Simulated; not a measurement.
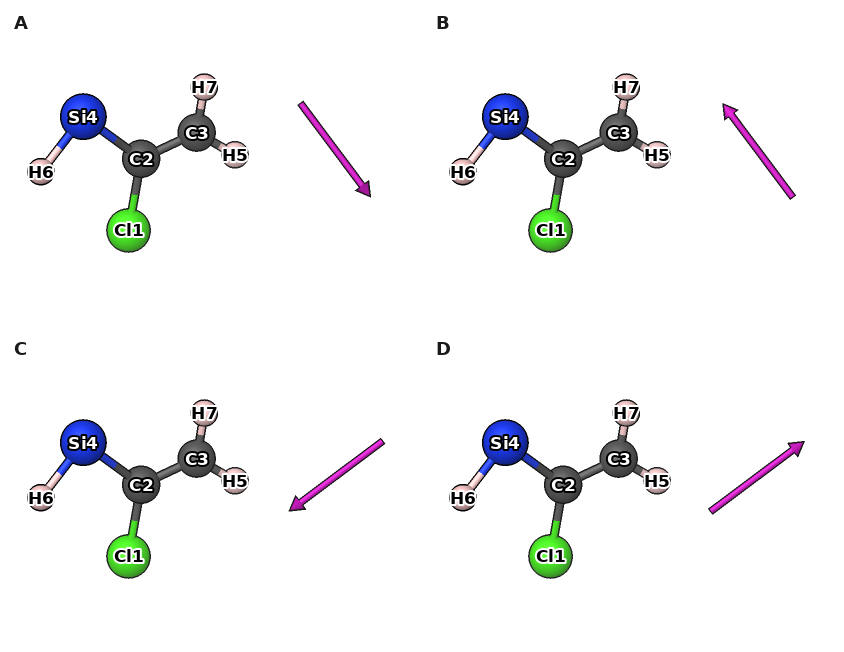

The same molecule four times, each with an arrow. The computed structure is the end point of a PBE0-D4/def2-TZVP optimisation. No frequency run is at hand to confirm it as a minimum. Method: RKS PBE0-D4/def2-TZVP.

### Which arrow points along the dipole moment, from the negative to the positive end?

D. The dipole moment is 1.33 D; it points from the side of H6 to the side of H7 (the outermost atoms at the two ends).

Cost: the PBE0-D4/def2-TZVP run behind this (7 atoms in its input) took 61 s of wall time on 2 threads of Arm Neoverse N1. The host was shared with other jobs. The program was a development build.
